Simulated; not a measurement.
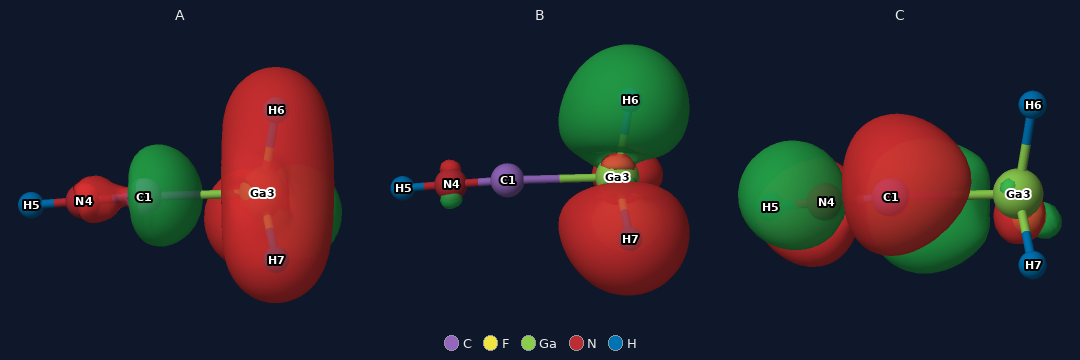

Figure. CH3FGaN. Three frontier orbitals at ±0.1 Å⁻³ᐟ² (green and red are the two phases), in no order.

Geometry: r2SCAN-D4/def2-SVP.

All numbers below come from an electronic-structure code, isolated molecule in a Gaussian basis; Kohn-Sham density functional theory, functional PBE0.

```tsv
atom	x (Å)	y (Å)	z (Å)
C	-0.2129	-0.8046	0.2862
F	-0.2892	1.2016	-1.6470
Ga	0.5130	1.2159	-0.0492
N	-0.6902	-1.8664	0.2706
H	-1.1146	-2.7793	0.2294
H	-0.2661	2.0303	1.0344
H	2.0601	1.0025	-0.1244
```

> Order the three orbitals by energy and name them.

A is the HOMO−1 (−9.16 eV). It lies mainly on F2 (about 45 %), Ga3 (about 25 %), H7 (about 10 %), H6 (about 10 %) and C1 (about 10 %). B is the HOMO (−7.89 eV). Its weight (Hirshfeld) is mainly on Ga3 (about 30 %), H6 (about 25 %), H7 (about 25 %) and F2 (about 15 %). C is the LUMO (−1.52 eV). It lies mainly on C1 (about 50 %), N4 (about 30 %), Ga3 (about 15 %) and H5 (about 5 %); π-antibonding (π*) across C1–N4.

> What is the HOMO–LUMO gap?

6.37 eV between the orbital energies.

Cost: the run behind this (7 atoms in its input) took 25 s (wall time) on 2 threads of AMD EPYC (Zen 3). Command: `dft run input.yaml --threads 2 --pin off --max-ram 4350MiB --events-out events.jsonl --progress --plain --runs-dir runs`. The host was shared, so the time is rough. The program was a development build.
